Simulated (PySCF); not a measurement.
ZnHO2: EPR calculation

- system: ZnHO2, multiplicity 2
- method: UKS BP86, def2-TZVP-core on Zn, pcH-1 on H O, non-relativistic, mean-field spin-orbit, GIAO (PySCF 2.14.0)

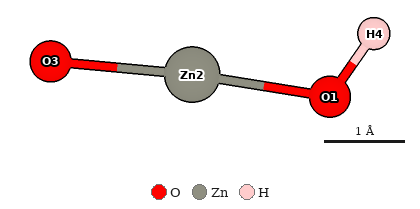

**Figure 1.** The input geometry (ball-and-stick view, seen on its broad side; atoms are numbered from 1 in the order of the input). Sticks mark near contacts. Bond lengths as drawn: H–O 0.96 Å and O–Zn 1.76 to 1.79 Å.

The input
```
{"job": {"kind": "epr", "basis": "pcH-1", "xc": "BP86"}, "charge": 0, "multiplicity": 2}
O     -0.044870     1.224223    -0.151506
Zn    -0.102864    -0.537716    -0.172932
O     -0.218835    -2.323838    -0.300137
H      0.394318     1.607192     0.614427
```

The first line tells a small driver script what to run in PySCF; the rest is the geometry in Å.

Hardware: 1 CPU thread, shared host.

Run as:
```bash
OMP_NUM_THREADS=1 python <driver script> task.json out
```

What the program printed
```
UKS, coarse grid
  cycle   1  E = -1929.21825675  |g| = 2.63e+00
  cycle   2  E = -1919.22846949  |g| = 5.82e+00
  cycle   3  E = -1929.44074855  |g| = 1.66e+00
  cycle   4  E = -1925.01513389  |g| = 2.66e+00
  cycle   5  E = -1930.66508484  |g| = 1.56e-01
  cycle   6  E = -1930.65680369  |g| = 2.31e-01
  cycle   7  E = -1930.67238111  |g| = 1.48e-01
  cycle   8  E = -1930.67675836  |g| = 1.14e-01
  cycle   9  E = -1930.68179460  |g| = 5.85e-02
  cycle  10  E = -1930.68363992  |g| = 7.43e-03
  cycle  11  E = -1930.68365166  |g| = 3.37e-03
  cycle  12  E = -1930.68365437  |g| = 3.69e-04
UKS, final grid
  cycle   1  E = -1930.68364736  |g| = 1.19e-03
  cycle   2  E = -1930.68364376  |g| = 3.85e-03
  cycle   3  E = -1930.68364762  |g| = 6.02e-04
  cycle   4  E = -1930.68364775  |g| = 2.42e-04
  cycle   5  E = -1930.68364777  |g| = 1.19e-04
  cycle   6  E = -1930.68364777  |g| = 1.91e-05
E = -1930.68364777 Eh   <S^2> = 0.7539 (exact 0.7500)
g shifts (ppm)      1          2          3
  rmc          -346       -346       -346
  gc              8         89         70
  oz_so        1302       6181      67024
  total         964       5923      66748
hyperfine (MHz)  atom isotope    a_iso     a_fc   dipolar eigenvalues
    0   17O      -0.78      -0.45    -21.12      9.76     11.36
    1  67Zn     -55.62     -57.28    -10.37      4.96      5.42
    2   17O     -14.52      -8.56   -260.94    128.32    132.62
    3    1H      -3.88      -3.96     -4.17     -2.25      6.43
```

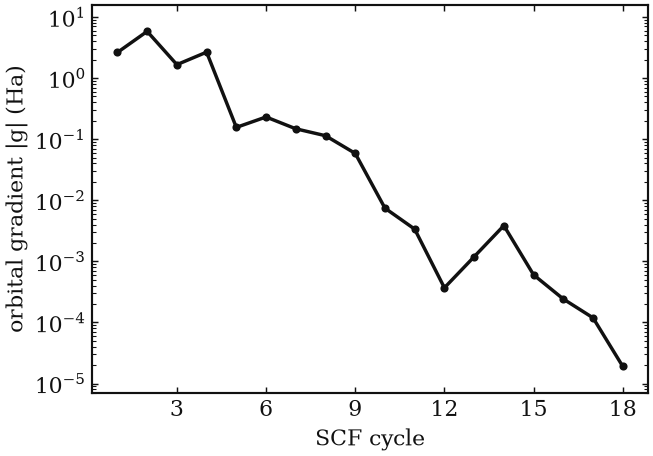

**Figure 2.** Convergence of the self-consistent field: orbital gradient |g| against the SCF cycle. All cycles printed in the log are drawn one after another.

Key numbers

| quantity | value |
| --- | --- |
| outcome | converged |
| total energy | −1930.683648 hartree |
| ⟨S²⟩ | 0.754 |
| isotropic g | 2.0269 |
| wall time | 8.8 s |
| peak memory | 0.56 GiB |

Hardware: one thread of Intel Xeon 6975P-C. The machine was shared with other jobs.
